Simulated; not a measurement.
# Phonon sideband

A model of a colour centre with displaced harmonic modes; the modes are chosen for illustration and stand for no material. The left panel shows six vibrations and how strongly an electronic transition excites each, the right one the spectrum that follows at 4 K. The transition without any vibration lies at 5.408 eV (dashed).

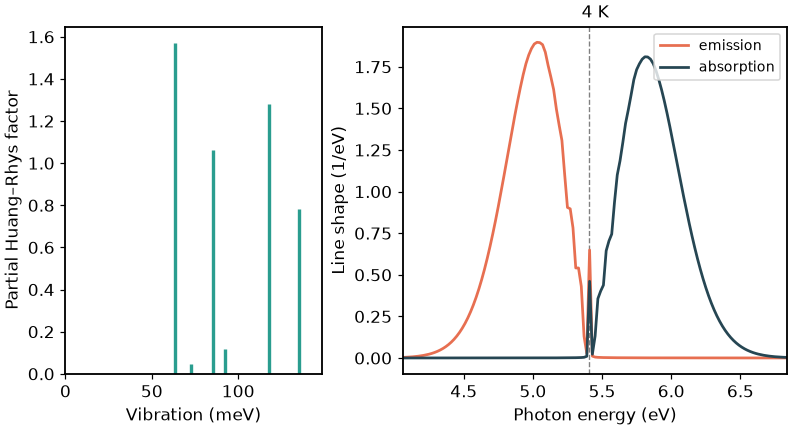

The Huang–Rhys factors add up to 4.86, the mean number of quanta that the transition leaves behind at low temperature. The mode at 117.6 meV carries the largest part of the relaxation energy, which is 0.46 eV in all. At absolute zero the zero-phonon line has a share exp(−4.86) = 0.0078 of the line shape, before the factor of the photon energy that emission and absorption add, so the spectrum is all sideband. Emission peaks at 5.030 eV and absorption at 5.810 eV, on either side of the zero-phonon line.

Values given without a source come from calculations.

Run time: 0.25 s on 1 thread of Arm Neoverse N1, shared host (sum-sidebands (post-processing)).
